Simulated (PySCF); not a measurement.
## Electronic structure of C3H12Si4 in real space

```xyz
19

C     3.5927    0.3721    0.1768
C     2.7050   -0.2929   -0.2886
Si    1.2965   -1.2910   -0.9574
Si   -0.6683   -0.8134    0.2178
Si   -2.4172   -2.2036   -0.4159
Si   -1.1723    1.4638    0.1835
C     0.2635    2.4598    0.9266
H     4.3783    0.9485    0.5755
H     1.7522   -2.6872   -0.8939
H     1.2070   -0.9258   -2.3798
H    -0.3600   -1.1618    1.6287
H    -2.7745   -1.9819   -1.8194
H    -2.0892   -3.6265   -0.2967
H    -3.6390   -1.9958    0.3630
H    -2.3957    1.8210    0.9182
H    -1.3829    1.9422   -1.1918
H     0.4209    2.1970    1.9689
H     0.0836    3.5302    0.8807
H     1.1896    2.2546    0.3963
```

Geometry: GFN2-xTB.

Computed with PySCF 2.14.0, PBE0/pcSseg-1, SCF density, gas phase, non-relativistic.

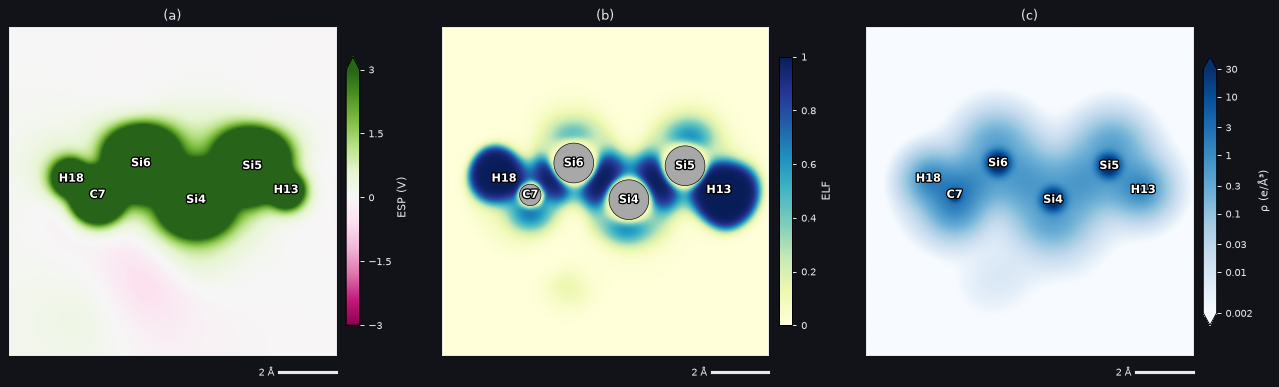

Figure 1. (a) electrostatic potential; (b) ELF; (c) total electron density on the plane of atoms Si6, C7 and H18. Grey discs cover the atomic cores in the ELF map.

Describe what can be read from this map.

Answer.
- The section cuts through Si, C and H sites.
- Si–Si (2.32 Å): ρ at the midpoint is about 0.64 e/Å³; the ELF peaks at about 1 between the atoms; localised, covalent bonding.
- C–Si (1.90 Å): ρ at the midpoint is about 0.91 e/Å³; the ELF peaks at about 0.95 between the atoms, as expected for a covalent bond.
- Si–H (1.47 Å): ρ at the midpoint is about 0.79 e/Å³; the ELF climbs to about 1 towards the hydrogen, as it does in any bond to H.
- In this plane, outside the dense part of the molecule, the potential is most negative (−0.6 V) near C1, which lies off the plane.

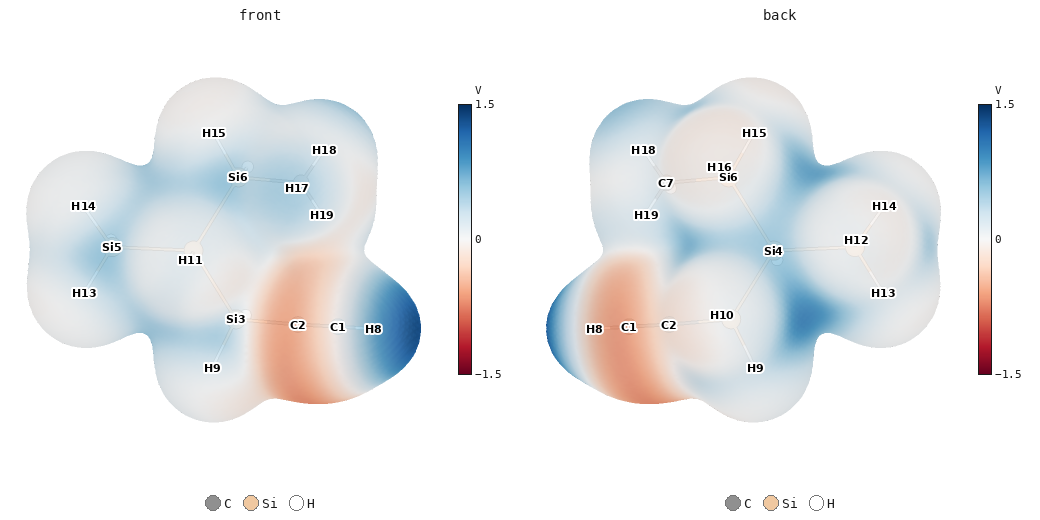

Figure 2. The electrostatic potential painted on the density surface at 0.001 e/bohr³, seen from the front and from behind; red is negative and blue positive.

Which sites attract a positive test charge, and which a negative one?

Answer. A positive charge is drawn to the negative regions and a negative charge to the positive ones. The most negative region (about −0.7 V, or −16 kcal/mol for a unit charge) lies over C1 and C2, the most positive (about +1.3 V, or +30 kcal/mol for a unit charge) over H8.

How polar is the molecule by this calculation?

Answer. Its dipole moment is 0.97 D.

Timing: the PBE0/pcSseg-1 NMR shielding run behind this (19 atoms in its input) took 58 s of wall time on one thread of Arm Neoverse V1, with a peak memory of 1 GiB. The host was shared, so the time is rough.
